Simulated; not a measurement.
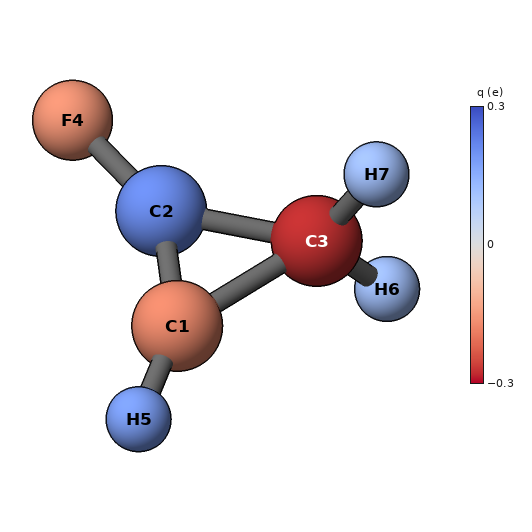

Atoms are coloured by their Mulliken charges. The computed structure is the end point of a PBE0-D4/def2-TZVP optimisation. No frequency run is at hand to confirm it as a minimum. Properties computed with RKS PBE0-D4/def2-TZVP.

Which atom carries the highest charge (most positive or least negative)?

C2 (0.20 e).

And the lowest?

C3 (−0.27 e).

List the Mulliken charges.

| atom | value (e) |
| --- | --- |
| C1 | −0.17 |
| C2 | 0.20 |
| C3 | −0.27 |
| F4 | −0.15 |
| H5 | 0.17 |
| H6 | 0.11 |
| H7 | 0.11 |

Mulliken values depend strongly on the basis set and can even reverse the polarity of a bond.

The PBE0-D4/def2-TZVP run behind this (7 atoms in its input) took 11 s on 2 threads of Arm Neoverse V2. The host was shared with other jobs. The program was a development build.
